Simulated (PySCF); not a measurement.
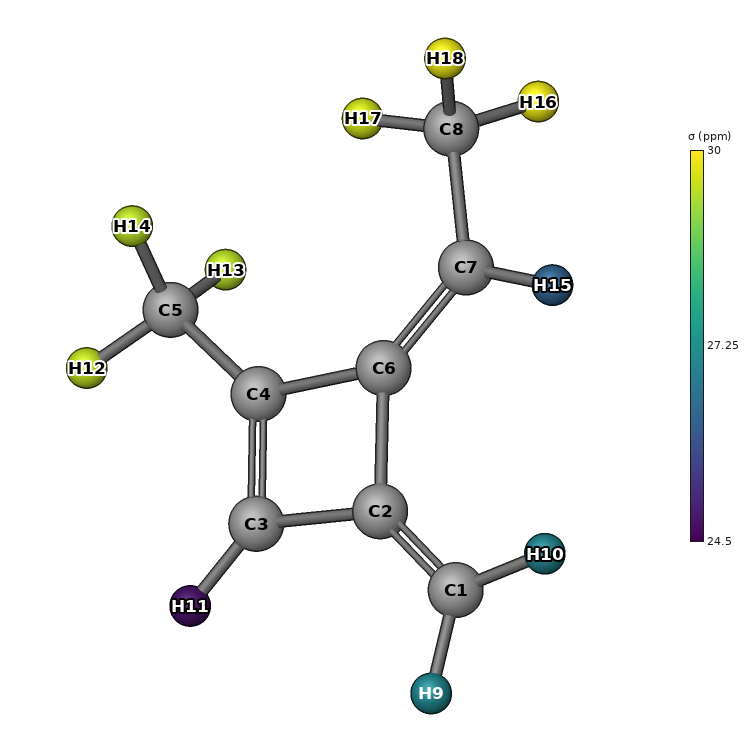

Atoms are coloured by their isotropic NMR shieldings (H only, the others grey). The geometry was computed by an optimisation with GFN2-xTB. No frequency run is at hand to confirm it as a minimum. Properties computed with GIAO PBE0/pcSseg-1 NMR shielding, non-relativistic, gas phase (PySCF 2.14.0).

List the isotropic NMR shieldings of the H atoms.

| atom | σ (ppm) |
| --- | --- |
| H9 | 27.00 |
| H10 | 26.95 |
| H11 | 24.80 |
| H12 | 29.48 |
| H13 | 29.41 |
| H14 | 29.41 |
| H15 | 26.24 |
| H16 | 29.83 |
| H17 | 29.60 |
| H18 | 29.83 |

Run time: the PBE0/pcSseg-1 NMR shielding run behind this (18 atoms in its input) took 44 s (wall time) on one thread of Intel Xeon Platinum 8375C, with a peak memory of 0.92 GiB. The host was shared, so the time is rough.
